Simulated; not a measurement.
CH10N2Si: several calculations on one system

Part 1: Relaxation

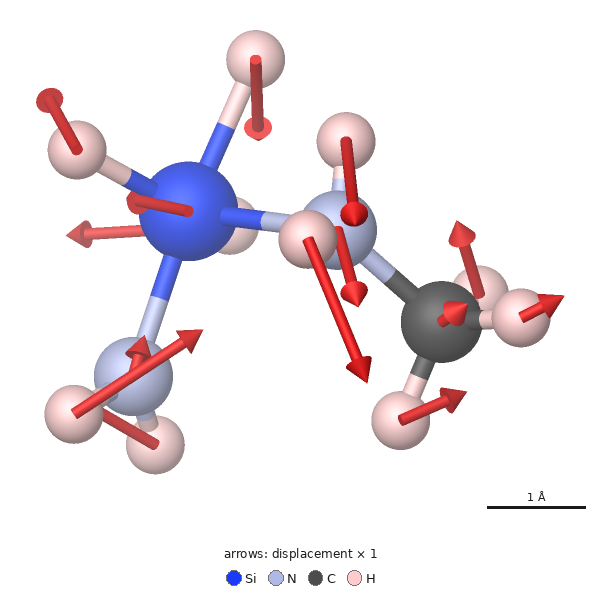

This is a relaxation of CH₁₀N₂Si (started from a transition state, displaced along its imaginary mode). The starting structure is drawn; red arrows show the displacements, at their true length. The two geometries are superimposed by the best rigid fit.

Style: ball-and-stick. Shown at a tilt.

Computed with RKS PBE0-D4/def2-TZVP. Set-up: force threshold 0.005 eV/Å; at most 200 steps.

Describe the change and its energy.

The atom that moves furthest after the best rigid fit is an H atom (1.90 Å). Largest moves by element: H 1.90 Å, Si 1.20 Å, N 1.20 Å, C 0.45 Å. Some distances before and after: H–Si 2.030 → 4.367 Å, N–Si 1.965 → 4.068 Å, H–Si 1.696 → 1.489 Å, H–N 0.935 → 1.012 Å. Bonds break, among them: N–Si (1.97 → 4.07 Å). Bond angles that change, for instance: N–Si–H 174.4° → 108.0°, H–Si–H 137.1° → 106.5°, H–Si–H 86.3° → 109.7°. After 58 accepted moves (62 points after the start) the energy has fallen by 158.9 kJ/mol. Largest force component: 5 eV/Å at the start, 0.0016 eV/Å at the end. The line search rejected the trial steps at points 45, 46, 49, 51 of the run, counted from 0. Cost: 79 s on 8 threads of Arm Neoverse V2, with other jobs on the host.

Part 2: Relaxation

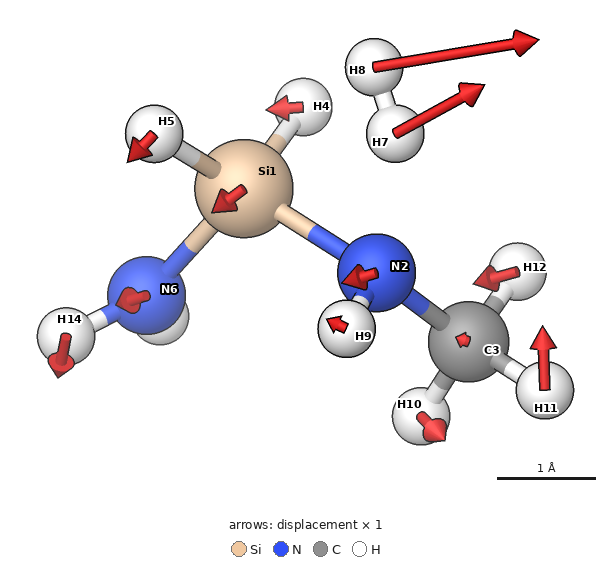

A relaxation of CH10N2Si (started from a transition state, displaced along its imaginary mode). The starting structure is drawn; red arrows show the displacements, at their true length. The two geometries are superimposed by the best rigid fit.

A ball-and-stick model, seen at a tilt.

The calculation used an electronic-structure code, RKS PBE0-D4/def2-TZVP.

Input file:
```yaml
crystal:
  periodic: [false, false, false]
  atoms:
    - {symbol: Si, position_ang: [0.154229, 0.309745, 1.011011]}
    - {symbol: N, position_ang: [0.587300, -0.598635, -0.488063]}
    - {symbol: C, position_ang: [-0.080697, -0.200518, -1.710458]}
    - {symbol: H, position_ang: [0.269126, 1.759669, 0.687922]}
    - {symbol: H, position_ang: [0.838367, -0.302847, 2.170113]}
    - {symbol: N, position_ang: [-1.500867, 0.120717, 1.393288]}
    - {symbol: H, position_ang: [1.798208, 0.096756, -0.064730]}
    - {symbol: H, position_ang: [2.180166, 0.473295, 0.404742]}
    - {symbol: H, position_ang: [0.573093, -1.602114, -0.363243]}
    - {symbol: H, position_ang: [-1.178327, -0.268163, -1.636178]}
    - {symbol: H, position_ang: [0.237980, -0.808900, -2.561324]}
    - {symbol: H, position_ang: [0.176273, 0.839388, -1.942248]}
    - {symbol: H, position_ang: [-2.216369, 0.777495, 1.086296]}
    - {symbol: H, position_ang: [-1.838283, -0.595989, 2.012972]}
basis:
  gaussian: {orbitals: def2-TZVP}
hamiltonian: {xc: pbe0, dispersion: d4}
relax: {f_tol: 0.005, max_steps: 200}
```

Run as
```bash
dft run in.yaml --threads 8 --pin off --events-out ev --progress --plain --max-ram 19148MiB
```

> Describe the change and its energy.

The largest move after the best rigid fit is that of H8, 1.84 Å. Largest moves by element: H 1.84 Å, N 0.48 Å, Si 0.45 Å, C 0.16 Å. Among the contacts that change: Si1–H8 2.121 → 4.250 Å, Si1–H7 1.976 → 3.531 Å, N2–H7 1.459 → 2.662 Å, Si1–N2 1.806 → 1.716 Å. Bond angles that change, for instance: N2–Si1–N6 111.2° → 120.5°, H4–Si1–H5 122.5° → 114.2°, Si1–N2–C3 116.9° → 124.4°. After 22 accepted moves (24 points after the start) the energy has fallen by 157.9 kJ/mol. Largest force component: 3 eV/Å at the start, 0.0026 eV/Å at the end. The line search rejected the trial steps at points 7, 19 of the run, counted from 0. Cost: 33 s on 8 threads of Arm Neoverse V2, with other jobs on the host.

Part 3: Reaction

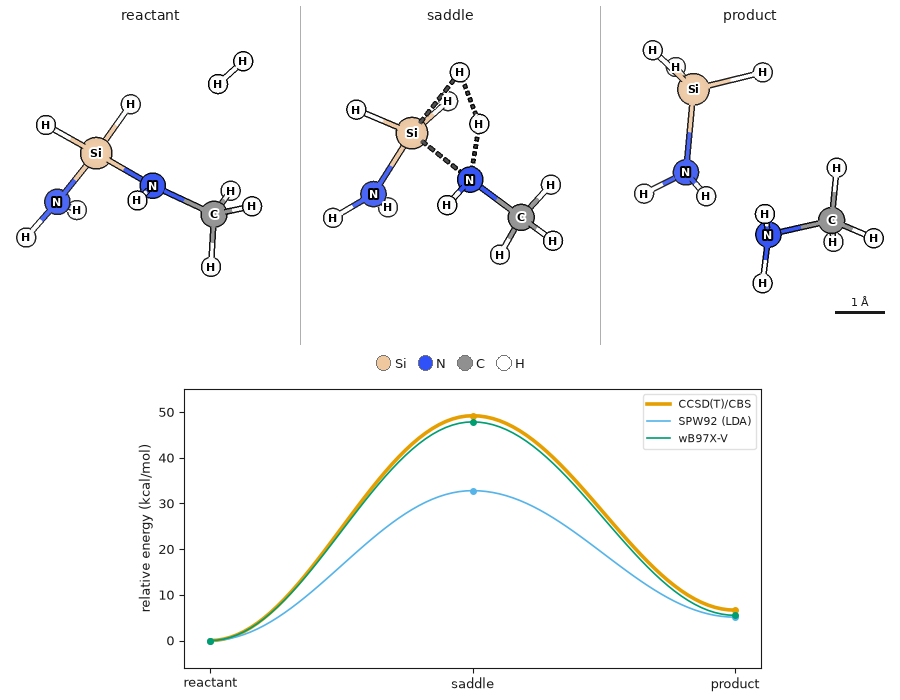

A reaction step of CH₁₀N₂Si, with its energy diagram. The picture is a ball-and-stick view, seen from a free direction. Dashed sticks mark bonds that form or break.

Stationary points at PBE0-D4/def2-TZVP, single-point energies with CCSD(T)/CBS, SPW92 (LDA), wB97X-V (def2-TZVPP where no basis is named). The energies are electronic, without zero-point or thermal terms, and both ends are the minima reached downhill from the saddle, with any fragments still in contact. CCSD(T)/CBS stands for a frozen-core estimate: MP2 correlation extrapolated from def2-TZVPP and def2-QZVPP, CCSD(T) minus MP2 from the smaller set.

Question: Describe the step and its energetics.

Answer: Counted by bonded pieces, the reactant holds CH₈N₂Si + H₂ and the product holds CH₅N + SiH₅N. From the reactant over the saddle to the product, bonds form: H–Si (4.25 → 1.91 → 1.49 Å), H–N (2.66 → 1.19 → 1.01 Å). Bonds break: N–Si (1.72 → 1.88 → 4.07 Å), H–H (0.75 → 1.17 → 4.13 Å). The saddle has one imaginary mode, 1267i cm⁻¹. With CCSD(T)/CBS the barrier is 49.2 kcal/mol from the reactant and 42.5 kcal/mol from the product, and the product lies 6.7 kcal/mol above the reactant.

| level | barrier from the reactant (kcal/mol) | barrier from the product (kcal/mol) | the product less the reactant (kcal/mol) |
| --- | --- | --- | --- |
| CCSD(T)/CBS | 49.2 | 42.5 | 6.7 |
| SPW92 (LDA) | 32.8 | 27.7 | 5.1 |
| wB97X-V | 47.9 | 42.3 | 5.5 |

Against CCSD(T)/CBS, wB97X-V comes closest on the barrier from the reactant (−1.3 kcal/mol) and SPW92 (LDA) misses most (−16.4 kcal/mol).

Limits of the set-up: the start holds two separate molecules, 2.7 Å apart at their closest, whose relative position is a soft coordinate.
